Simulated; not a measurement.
# A ladder of methods for [BPH5]− (SMILES [BH3-]P)

The species is [BPH5]− (7 atoms), meant as a singlet with charge -1. As SMILES, `[BH3-]P`. The coordinates come from a GFN2-xTB relaxation.

```tsv
atom	x (Å)	y (Å)	z (Å)
B	-0.5061	-0.5199	-0.3638
P	0.6975	0.3002	0.9953
H	-1.5844	-0.6442	0.1744
H	-0.0274	-1.6012	-0.6273
H	-0.5575	0.2056	-1.3303
H	0.2191	1.5995	0.9711
H	1.7588	0.6600	0.1807
```

Quantity: the energy change with the P2–H6 bond stretched from 1.385 to 2.077 Å, in eV. The values are calculated.

```csv
level,kind,program,value (eV),less FCI/STO-3G,CPU time (all runs)
SVWN5/STO-3G (restricted),LDA,unnamed code,2.33,+0.04,1.3 s
revPBE/STO-3G (restricted),GGA,unnamed code,2.13,-0.16,2 s
BHLYP/STO-3G (restricted),global hybrid,unnamed code,2.82,+0.53,2 s
wB97M-V/STO-3G (restricted),range-separated hybrid,unnamed code,2.65,+0.36,32 s
B2PLYP/STO-3G (restricted),double hybrid,unnamed code,2.56,+0.27,2.8 s
BCCD(T)/STO-3G (restricted),coupled cluster or CI,unnamed code,2.29,0.00,0.27 s
CCSD(T)/STO-3G (restricted),coupled cluster or CI,unnamed code,2.29,0.00,0.24 s
CCSDT(Q)/STO-3G (restricted),coupled cluster or CI,unnamed code,2.29,0.00,0.5 s
FCI/STO-3G,exact in the basis,unnamed code,2.29,0.00,20 s
```

FCI/STO-3G is exact within its basis and frozen core, so for wave-function methods in that basis the difference is their error; functionals converge differently with the basis, so for them it is only a difference. Sets without diffuse functions describe the anion poorly. The first shape isn't each level's own minimum. The values span 2.13 to 2.82 eV. All rows use very small basis sets, so none should be taken for the real molecule's value. In so small a basis fixed costs decide the times, and correlated methods can beat functionals. Times are those of the runs behind each value, whatever else they computed, on shared processors: orders of magnitude only.

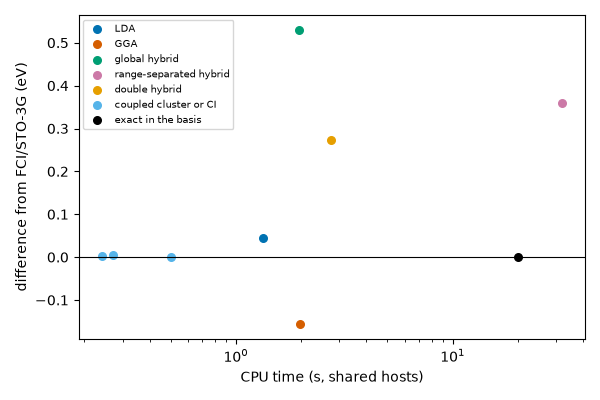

Difference from FCI/STO-3G against processor time, one point a level.

Hardware used for the timed runs behind this: one thread of Arm Neoverse V2. The hosts were shared, and the program was a development build.
